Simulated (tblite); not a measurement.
# AlHCl2: frequency calculation

The run: frequency calculation of AlHCl2 (16603-84-2). Method and program: GFN2-xTB harmonic vibrations, gas phase (tblite 0.8.0).

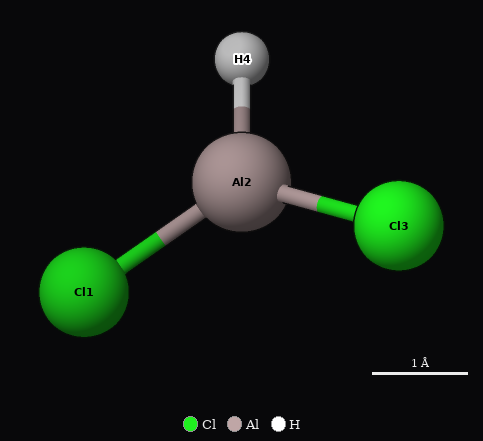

*The structure (ball-and-stick view, seen at an oblique angle; atoms are numbered from 1 in the order of the input). Sticks mark near contacts.*

Input file:
```
{"job": {"kind": "ir", "xc": "GFN2-xTB", "basis": "xTB"}, "charge": 0, "multiplicity": 1}
Cl    -1.775118    -0.867280    -0.007609
Al     0.003857     0.096108    -0.012244
Cl     1.798826    -0.836801     0.000795
H     -0.007098     1.617519    -0.026650
```

The first line tells a small driver script what to run in tblite; the rest is the geometry in Å.

Run on 1 CPU thread, shared host.

Run as:
```bash
OMP_NUM_THREADS=1 python <driver script> task.json out
```

What the program printed:
```
mode    cm-1     km/mol
  1     128.4      5.39
  2     456.7     33.46
  3     483.6     17.20
  4     587.4    200.08
  5     650.0    275.27
  6    1902.9    176.00
ZPE 25.175  H(298)-E 38.973  G(298)-E -47.136 kJ/mol  S 288.81 J/(mol K)
```

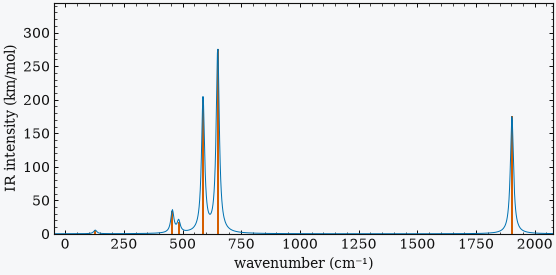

*Harmonic infrared spectrum, unscaled: sticks (degenerate modes added up, dark ones marked on the axis) with a Lorentzian envelope of 16 cm⁻¹ full width, scaled to the tallest stick.*

6 modes from 128 to 1903 cm⁻¹, none imaginary. The strongest line is at 650 cm⁻¹ (275 km/mol). All modes, in cm⁻¹ (km/mol): 128 (5.4), 457 (33), 484 (17.2), 587 (200), 650 (275), 1903 (176).

Results in brief:

```csv
quantity,value
outcome,converged
total energy,−294.5622 eV
zero-point energy,6.0170 kcal/mol
peak memory,0.19 GiB
```

The GFN2-xTB harmonic vibrations run behind this (4 atoms in its input) needed 0.14 s (wall time) on one thread of Intel Xeon Platinum 8259CL. The machine was shared with other jobs.
